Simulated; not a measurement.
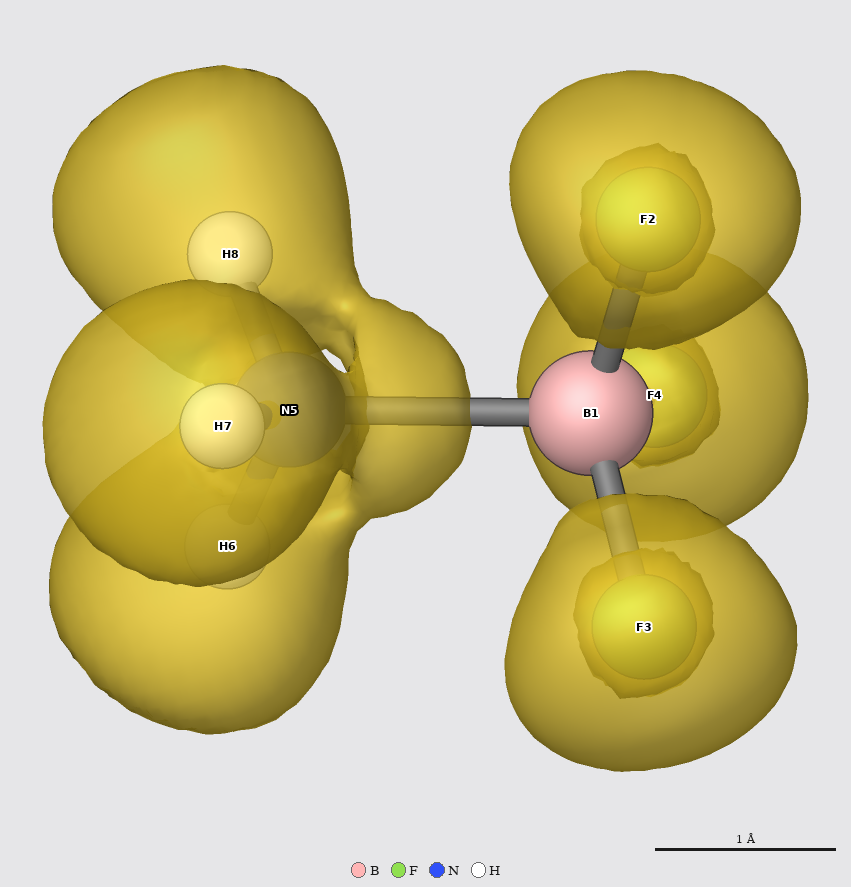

Figure. BF3H3N. Isosurface of the electron localisation function at 0.75 (yellow), seen at a tilt. Only the valence region is drawn (cores and ρ < 0.01 e/Å³ removed).

Computed with RHF/def2-SVP.

```yaml
atoms:
  - { symbol: B, position_ang: [0.0303, -0.1319, 0.1750] }
  - { symbol: F, position_ang: [0.2091, 0.6646, 1.2564] }
  - { symbol: F, position_ang: [1.0627, -0.1245, -0.7023] }
  - { symbol: F, position_ang: [-1.1928, -0.0299, -0.3990] }
  - { symbol: N, position_ang: [0.0504, -1.6870, 0.8104] }
  - { symbol: H, position_ang: [-0.0978, -2.3649, 0.0792] }
  - { symbol: H, position_ang: [0.9390, -1.8739, 1.2482] }
  - { symbol: H, position_ang: [-0.6773, -1.7920, 1.5000] }
```

Identify the bonds, lone pairs and shells in this picture.

The surface consists of three regions on F in which the atom's valence shell and bonds are merged and one joined region spread over several atoms (H, N), in which their bonds and any lone pairs are merged.

Values along some short contacts:
B–F (1.35 Å): the ELF peaks at about 0.85 between the atoms; a polar covalent bond. B–N (1.68 Å): the ELF peaks at about 0.95 between the atoms, as expected for a shared but strongly polarised pair.

Run time: the run behind this (8 atoms in its input) took 9.9 s on one thread of AMD EPYC 9R45 (Zen 5), with a peak memory of 0.17 GiB. Launch command: `dft run input.yaml --threads 1 --pin off --max-ram 2048MiB --backend cpu --events-out ev --progress --plain --runs-dir out`. The host was shared, and the program was a development build.
